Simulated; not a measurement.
A series of calculations on S31Pb32

**1. Relaxation**

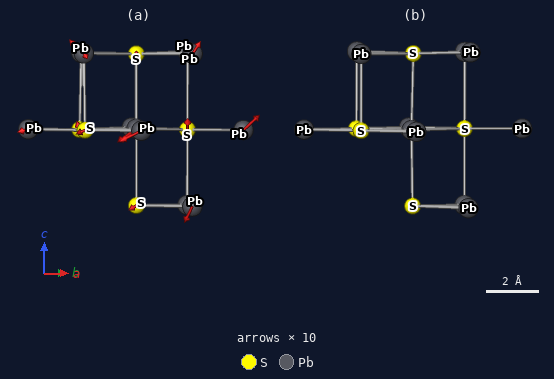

The structure of a defect cell of composition S31Pb32 (cell charge +1) before (left) and after (right) a relaxation, at one scale. The red arrows give the displacements, magnified 10 times.

Style: ball-and-stick. Shown: the atoms within 4.2 Å of the atom that moves most (axes of the cell of the calculation), from a free direction.

Method: DFT, PBEsol, PAW, plane waves. (plane-wave cutoff 420 eV; k-point mesh 1 × 1 × 1; mesh shifted by (0.25, 0.25, 0.25); collinear spin; atoms relaxed in a fixed cell; force threshold 0.03 eV/Å; at most 80 steps)

**Summarise the run.**

After 2 accepted moves (3 points after the start) the energy has fallen by 0.195 eV per cell of the calculation. Largest force component: 0.26 eV/Å at the start, 0.029 eV/Å at the end. 1 step only repeated the SCF at the same geometry. The atom that moves furthest is a Pb atom (0.11 Å roughly along [−2 0 −1]). By element the largest moves are Pb 0.11 Å, S 0.08 Å. The cell doesn't change. Near-neighbour distances that change, for instance: Pb–S 2.989 → 2.894 Å, Pb–S 2.891 → 2.958 Å, Pb–S 3.015 → 2.956 Å, Pb–S 2.921 → 2.980 Å. Bond angles that change, for instance: S–Pb–S 88.4° → 91.6°, S–Pb–S 88.5° → 91.1°, S–Pb–S 88.2° → 90.5°. The run took 16 s on 1 × NVIDIA H100 80GB HBM3 with 4 threads of AMD EPYC 7R13 Processor, peak memory 1.4 GiB.

Limits of the set-up: the cell is charged, on a uniform background, and energies carry no finite-size correction.

**2. Relaxation**

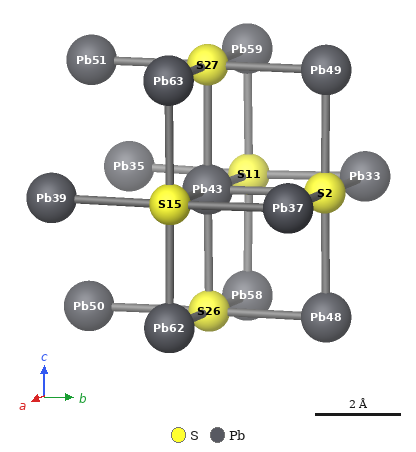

This is the input geometry for a relaxation of a defect cell of composition S31Pb32 (cell charge +2). Style: ball-and-stick. Shown: the atoms within 5.0 Å of the atom that moves most (axes of the cell of the calculation (origin shifted)), slightly off an axis.

All numbers below come from an electronic-structure code, DFT, PBEsol, PAW, plane waves.

Set-up: plane-wave cutoff 420 eV; k-point mesh 1 × 1 × 1; mesh shifted by (0.25, 0.25, 0.25); collinear spin; atoms relaxed in a fixed cell; force threshold 0.03 eV/Å; at most 80 steps.

```
CELL_PARAMETERS angstrom
11.80000 0.00000 0.00000
0.00000 11.80000 0.00000
0.00000 0.00000 11.80000
ATOMIC_POSITIONS crystal
S 0.24897 0.99905 0.99958
S 0.25184 0.99701 0.50186
S 0.24911 0.49756 0.00005
S 0.75180 0.00099 0.00097
S 0.74592 0.00096 0.49988
S 0.74916 0.49920 0.99935
S 0.74934 0.50174 0.49712
S 0.99756 0.25076 0.99872
S 0.00179 0.25158 0.50034
S 0.00185 0.75090 0.00087
S 0.99811 0.75171 0.49635
S 0.49911 0.24880 0.99874
S 0.49706 0.25157 0.49636
S 0.49845 0.74831 0.99889
S 0.49654 0.74999 0.49894
S 0.00092 0.00135 0.25142
S 0.99927 0.00011 0.75128
S 0.00093 0.50143 0.25122
S 0.00174 0.50007 0.74735
S 0.50172 0.99951 0.25319
S 0.50244 0.00040 0.74875
S 0.49677 0.49983 0.25119
S 0.50179 0.50356 0.75018
S 0.25151 0.24797 0.24985
S 0.24907 0.24868 0.74917
S 0.24927 0.75106 0.25092
S 0.25084 0.74832 0.75111
S 0.75259 0.24952 0.25232
S 0.74900 0.24861 0.75250
S 0.74557 0.74785 0.24605
S 0.74872 0.75162 0.75088
Pb 0.00063 0.99940 0.99909
Pb 0.99865 0.99843 0.50252
Pb 0.00169 0.49997 0.00287
Pb 0.00259 0.49953 0.50236
Pb 0.49918 0.00195 0.00124
Pb 0.49906 0.00130 0.50203
Pb 0.49728 0.49809 0.00073
Pb 0.50299 0.50112 0.50246
Pb 0.25009 0.24994 0.00093
Pb 0.25220 0.25066 0.50138
Pb 0.24865 0.74842 0.00056
Pb 0.25007 0.74788 0.49777
Pb 0.75170 0.25286 0.00007
Pb 0.75038 0.25141 0.50084
Pb 0.74822 0.74917 0.99784
Pb 0.75318 0.74927 0.50062
Pb 0.24832 0.99865 0.24854
Pb 0.25029 0.99946 0.75113
Pb 0.25218 0.49727 0.25056
Pb 0.24990 0.50186 0.75039
Pb 0.74791 0.00258 0.25206
Pb 0.75020 0.00283 0.75020
Pb 0.74993 0.50207 0.24830
Pb 0.75451 0.50330 0.74827
Pb 0.00043 0.24914 0.24812
Pb 0.99787 0.25045 0.75138
Pb 0.00007 0.74910 0.25025
Pb 0.00100 0.74916 0.75185
Pb 0.50004 0.25027 0.24712
Pb 0.49979 0.25084 0.74994
Pb 0.49993 0.74981 0.24854
Pb 0.50125 0.74850 0.75103
```

**Where does the relaxation end?**

The largest moves, 0.23 Å, are those of Pb35 and Pb43. Pb43 goes roughly along [0 3 1]. Largest moves by element: Pb 0.23 Å, S 0.08 Å. The lattice vectors keep their values. Among the contacts that change: S2–Pb43 2.940 → 2.766 Å, S2–Pb37 2.918 → 3.010 Å, S27–Pb43 2.989 → 2.910 Å, S2–Pb49 2.941 → 3.010 Å. Among the angles between lasting bonds that change: S11–Pb43–S15 178.6° → 172.0°, S2–Pb43–S15 89.1° → 94.6°, S2–Pb43–S11 89.5° → 93.3°. The energy falls by 0.555 eV per cell of the calculation in 5 geometry steps. Largest force component: 0.47 eV/Å at the start, 0.024 eV/Å at the end. The program noted that the starting moments weren't kept.

The end point in the same view:

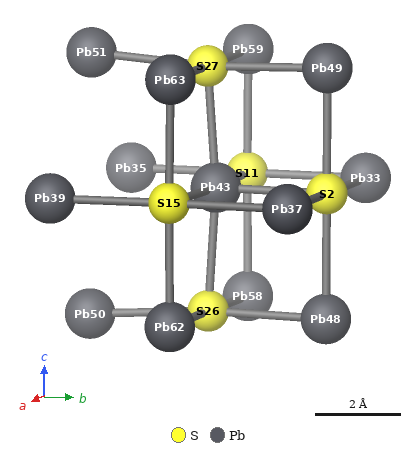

Limits of the set-up: the cell is charged, on a uniform background, and energies carry no finite-size correction.

**3. Defect**

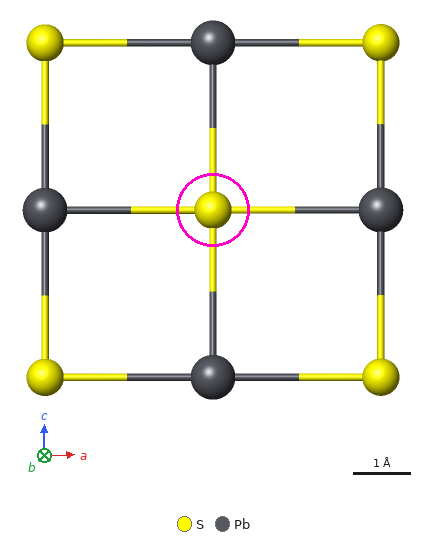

Perfect PbS. A ball-and-stick model of the atoms within 4.6 Å of one point, in a slice 4.2 Å thick across the line of sight, seen from a free direction.

Method: DFT, PBEsol, PAW, plane waves. Settings: plane-wave cutoff 420 eV; k-point mesh 1 × 1 × 1; mesh shifted by (0.25, 0.25, 0.25); collinear spin. Fermi-Dirac smearing of 0.01 eV. A uniform background neutralises the charged cell. The axes drawn are those of the host's conventional cell.

A sulfur atom is taken out (a vacancy) at the ringed place, in charge state +1. The supercell has 64 sites, and the atoms are relaxed at the host's cell.

### How do the neighbours respond?

Around the empty S site the host had 6 Pb at 2.95 Å; after relaxation the nearest atoms are 6 Pb at 3.00 to 3.02 Å. Of the host's atoms, a lead atom moves furthest from its site, by 0.07 Å. The cell's net moment is 1.00 μB.

The relaxed defect, seen from the same direction:

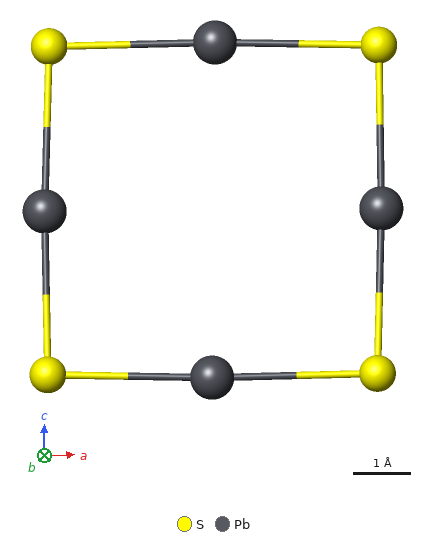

Limits of the set-up: the cell is charged, on a uniform background, and energies carry no finite-size correction.

**4. Defect**

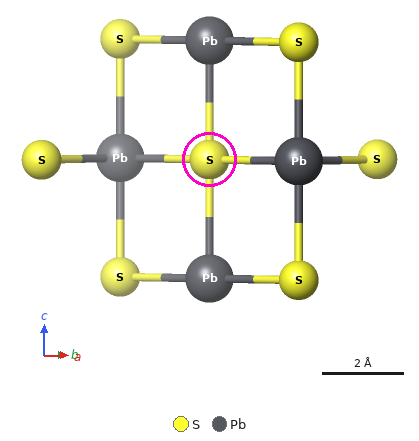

Perfect PbS. Style: ball-and-stick. Shown: the atoms within 4.6 Å of one point, in a slice 4.2 Å thick across the line of sight, from a free direction.

Theory: DFT, PBEsol, PAW, plane waves. Settings: plane-wave cutoff 420 eV; k-point mesh 1 × 1 × 1; mesh shifted by (0.25, 0.25, 0.25); collinear spin. Fermi-Dirac smearing of 0.01 eV. A uniform background neutralises the charged cell. The axes drawn are those of the host's conventional cell.

A sulfur atom is taken out (a vacancy) at the ringed place, in charge state +2. The supercell has 64 sites, and the atoms are relaxed at the host's cell.

Predict the relaxed surroundings of the defect.

Around the empty S site the host had 6 Pb at 2.95 Å; after relaxation the nearest atoms are 6 Pb at 3.13 to 3.14 Å. Of the host's atoms, a lead atom moves furthest from its site, by 0.20 Å. The cell ends without a net magnetic moment.

The relaxed defect, seen from the same direction:

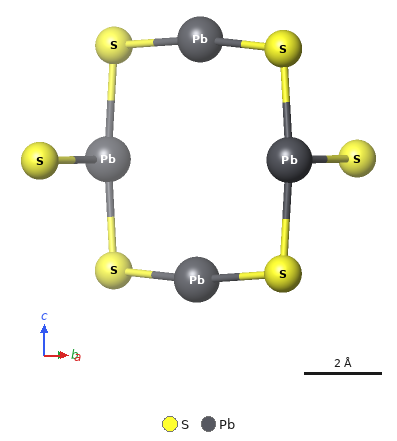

Limits of the set-up: the cell is charged, on a uniform background, and energies carry no finite-size correction.
